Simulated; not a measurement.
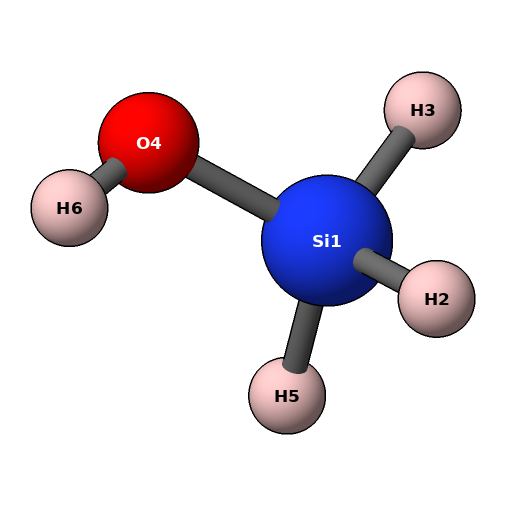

The questions are on Mulliken charges. The computed structure is the end point of a PBE0-D4/def2-TZVP optimisation. Level of theory: RKS PBE0-D4/def2-TZVP.

**Which atom carries the highest charge (most positive or least negative)?**

Si1 (0.33 e).

**And the lowest?**

O4 (−0.53 e).

List the Mulliken charges.

```
atom  value (e)
 Si1       0.33
  H2      −0.05
  H3      −0.03
  O4      −0.53
  H5      −0.05
  H6       0.32
```

Mulliken values depend strongly on the basis set and can even reverse the polarity of a bond.

Run time: the PBE0-D4/def2-TZVP vibrational analysis behind this (6 atoms in its input) needed 26 s on 4 threads of Intel Xeon at 2.5 GHz. The host was shared, so the time is rough. The program was a development build.
